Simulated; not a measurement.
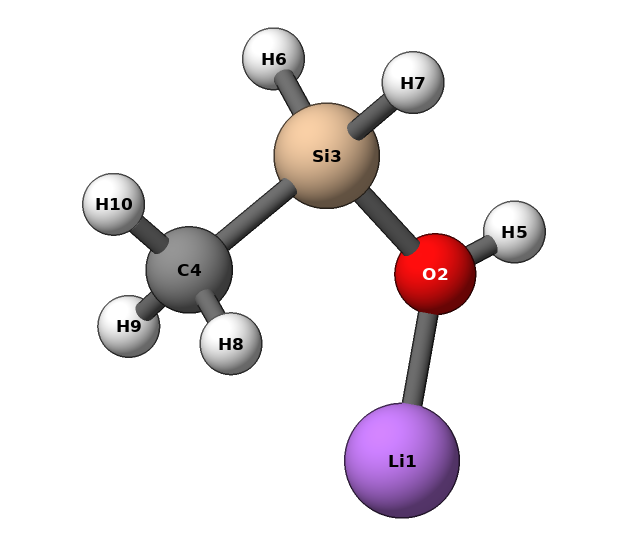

The questions are on Mulliken charges. State: charge +1, singlet. The geometry was computed by an optimisation with PBE0-D4/def2-TZVP. No frequency run is at hand to confirm it as a minimum. Properties computed with RKS PBE0-D4/def2-TZVP.

Q: Which atom carries the highest charge (most positive or least negative)?

A: Li1 (0.92 e).

Q: And the lowest?

A: O2 (−0.74 e).

Give the Mulliken charges atom by atom.

| atom | value (e) |
| --- | --- |
| Li1 | 0.92 |
| O2 | −0.74 |
| Si3 | 0.41 |
| C4 | −0.58 |
| H5 | 0.38 |
| H6 | 0.03 |
| H7 | 0.03 |
| H8 | 0.17 |
| H9 | 0.17 |
| H10 | 0.20 |

Mulliken values depend strongly on the basis set and can even reverse the polarity of a bond.

Run time: the PBE0-D4/def2-TZVP run behind this (10 atoms in its input) needed 35 s of wall time on 2 threads of Arm Neoverse V2. The host was shared with other jobs. The program was a development build.
